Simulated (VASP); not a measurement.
# InSe monolayer: strain energy against biaxial strain, fitted and tested on a withheld row

System: InSe monolayer, 2 In and 2 Se in the cell. From the study “InSe monolayer under biaxial strain”.

Method: monolayer under biaxial strain, PBE + D3(BJ); plane waves and PAW (VASP 6.6.1). Gaps are read on mesh and path and are too small at this level. The small cell can't ripple under compression.

Gaps on mesh and path; the strain energy is without spin-orbit coupling.

Computed values, one withheld:

```
biaxial strain (%)  strain energy (J/m²)
                -4                0.1156
                -3                0.0633
                -2                0.0273
                -1                0.0066
                 0                0.0000
                 1                     ?
                 2                0.0262
                 3                0.0573
                 4                0.0992
```

What strain energy should the row at biaxial strain = 1 % hold? Fit a suitable law to the other rows.

**Law.** The elastic energy of a sheet is quadratic in the strain, with a cubic term for the softening under tension; a small linear term takes up residual stress. In symbols, E = c1 ε + c2 ε² + c3 ε³, with strain energy in J/m².

**Fit.** Least squares on 7 rows gives c1 = 0.032122, c2 = 67.0859 and c3 = -148.01.

```
biaxial strain (%)      ε  computed      fit  computed − fit
                -4  -0.04    0.1156  0.11553         0.00007
                -3  -0.03    0.0633  0.06341        -0.00011
                -2  -0.02    0.0273  0.02738        -0.00008
                -1  -0.01    0.0066  0.00654         0.00006
                 2   0.02    0.0262  0.02629        -0.00009
                 3   0.03    0.0573  0.05734        -0.00004
                 4   0.04    0.0992  0.09915         0.00005
```

The quadratic coefficient is 67.1 N/m.

**Prediction.** At biaxial strain = 1 %, ε = 0.01, so the law predicts 0.00688 J/m². The computed value is 0.0068 J/m², 0.00008 below the prediction. The row lies between fitted rows, so this is an interpolation. The miss is about equal to the rms residual of the fit, 0.00008.

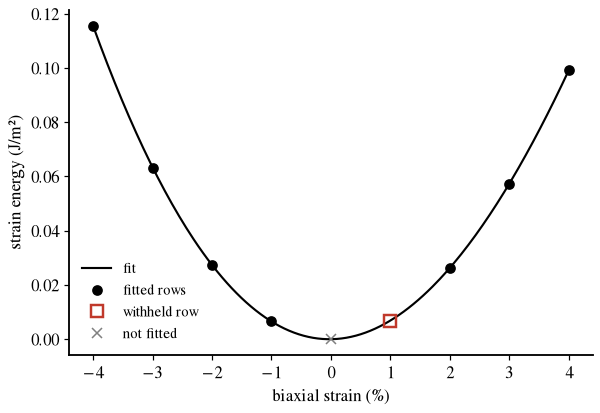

The rows, the fitted law and the withheld row.

Wall times in the study that this comes from, which may hold more runs than are used here (VASP, InSe, 4 atoms, k-mesh 9×9×1, cutoff 350 eV), all on 4 MPI ranks of AMD EPYC 7571, shared host:

| run | level | runs | wall time |
| --- | --- | --- | --- |
| cell relaxation | PBE+D3(BJ) | 2 | 17 to 45 s each |
| SCF and bands | PBE+D3(BJ) | 1 | 36 s |
| relaxation of atoms | PBE+D3(BJ) | 9 | 17 s to 1.7 min each |
| SCF and bands | PBE+D3(BJ), spin-orbit | 9 | 3 to 5.4 min each |

[Lines on the potential files, build, host, timing and source positions are cut from VASP's logs without a mark.]

[Logs are printed without paths, hosts, clocks, repeated set-up lines and the standing remarks that a program may print on its own settings, such as how far it seeks lower states.]

[Hosts, paths, dates, database ids (printed as entryN), source tags and the programs' standing remarks are cut or masked in the printed files.]

[Runs that stopped without an error message from VASP are left out.]

[In band tables of VASP the shares of atoms and orbitals are scaled to a sum of 1 inside the atoms' spheres.]
